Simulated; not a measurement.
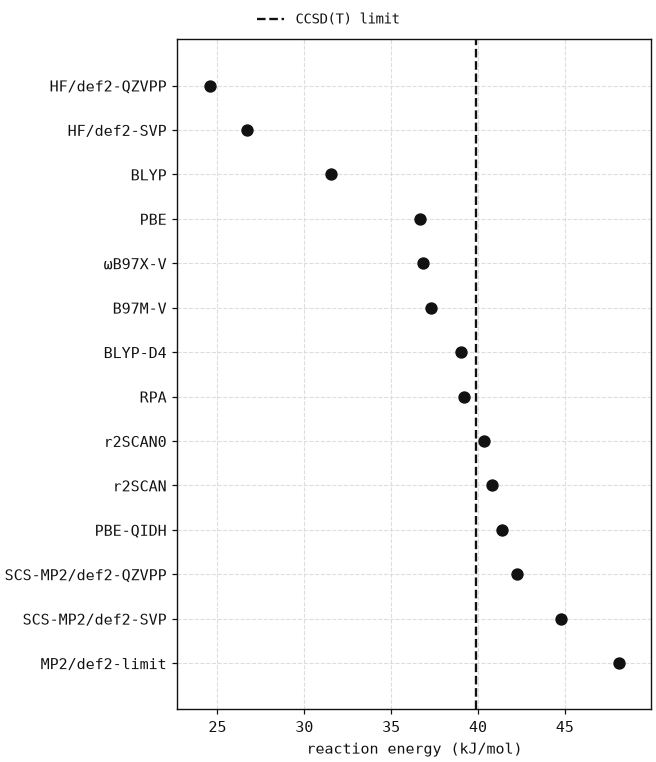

Electronic reaction energy of C₂H₉BSSi (BC(C)[SiH2]S) + SiNH₅ (N[SiH3]) → BSiNH₆ (B[SiH2]N) + C₂H₈SSi (CC[SiH2]S) (SMILES in brackets) at several levels (functionals in def2-TZVPP unless a basis is named), isolated molecules at PBE0-D4 triple-zeta geometries, minima by their frequencies, no zero-point or thermal terms. The line is frozen-core CCSD(T) at the basis limit (MP2 extrapolated from triple and quadruple zeta, plus CCSD(T) less MP2 in a smaller set). RPA and PBE-QIDH hold a correlation term that converges slowly with the basis, so part of the distance to the limit is basis error. No dispersion term is added to BLYP, PBE, r2SCAN0, r2SCAN and PBE-QIDH. The distance of HF/def2-SVP, SCS-MP2/def2-QZVPP and SCS-MP2/def2-SVP to the limit includes basis error.

### What do zero-point energy and temperature add?

Zero-point change 3.2 kJ/mol; at 298.15 K and 1 bar the CCSD(T) limit plus thermal terms gives an enthalpy of reaction of 43.7 and a free energy of 40.9 kJ/mol (harmonic PBE0-D4 modes, ideal gas).

### Which level comes closest to the line (CCSD(T) limit), and which misses most?

Closest r2SCAN0 (40.3 kJ/mol), against 39.9 kJ/mol; farthest HF/def2-QZVPP (24.6 kJ/mol).

Note: one conformer of each flexible molecule.
